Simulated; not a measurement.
# A thicker film of LiF (110) from five thinner ones

In a field along its normal an insulating film takes a dipole p. Written as a length, p/(ε₀AE), it should grow by 1 − 1/ε for each ångström added.

Set-up. Plane waves with PAW datasets (the program's set soft_2), PBEsol; rocksalt films relaxed at a bulk in-plane lattice constant near the measured one, then held in weak fields of both signs with a dipole correction (A is the cell's area, E the outer field).

| run | distance between the outer atoms (Å) | p/(ε₀AE) (Å) |
| --- | --- | --- |
| 5 units | 5.569 | 4.065 |
| 6 units | 6.988 | 4.790 |
| 8 units | 9.813 | 6.262 |
| 9 units | 11.225 | 6.998 |
| 12 units | 15.465 | 9.202 |
| 16 units | 21.118 | ? |

**Question.** What value belongs in the row marked “?”, and how far can the other rows tell?

A least-squares line through the 5 rows shown has slope 0.5196 and intercept 1.1651; no row lies more than 0.006 Å off it. That slope means ε = 1/(1 − 0.5196) = 2.08. At 21.118 it gives 0.5196 × 21.118 + 1.1651 = 12.138 Å, beyond the rows fitted. Rounding and scatter of the rows alone allow about ±0.014 Å there.

The run itself gives 12.141 Å: a miss of +0.003 Å, or 0.0 % of the value. The length is met to within 1 %, though ε is more sensitive than the length: the two thickest films give ε = 2.08.

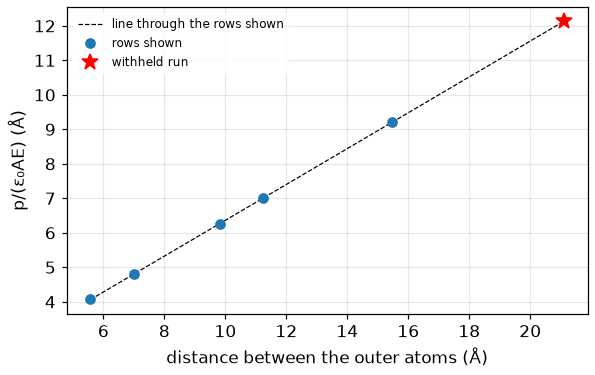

The fit and the withheld run.

**Limits.** This is the electronic response alone. A unit is one step of the cut along the normal (a plane, a pair of planes or a cell), and the layers relax along it, away from their bulk spacing where the functional's lattice constant differs from the one held.

Wall times in the study that this comes from, which may hold more runs than are used here (PBEsol, LiF, k-mesh 10×6×1, cutoff 420 eV), all on 4 threads of Arm Neoverse V1, shared host:

| run | atoms | runs | wall time |
| --- | --- | --- | --- |
| relaxation of atoms | 10 | 3 | 17 to 22 s each |
| SCF | 10 | 3 | 7.4 to 8.1 s each |
| relaxation of atoms | 12 | 1 | 37 s |
| SCF | 12 | 3 | 10 to 11 s each |
| relaxation of atoms | 16 | 3 | 36 to 51 s each |
| SCF | 16 | 3 | 15 to 17 s each |
| relaxation of atoms | 18 | 1 | 65 s |
| SCF | 18 | 3 | 19 to 22 s each |
| relaxation of atoms | 24 | 3 | 78 s to 1.9 min each |
| SCF | 24 | 3 | 34 to 39 s each |
| relaxation of atoms | 32 | 1 | 3.5 min |
| SCF and DOS | 32 | 1 | 67 s |
| SCF | 32 | 2 | 75 s each |
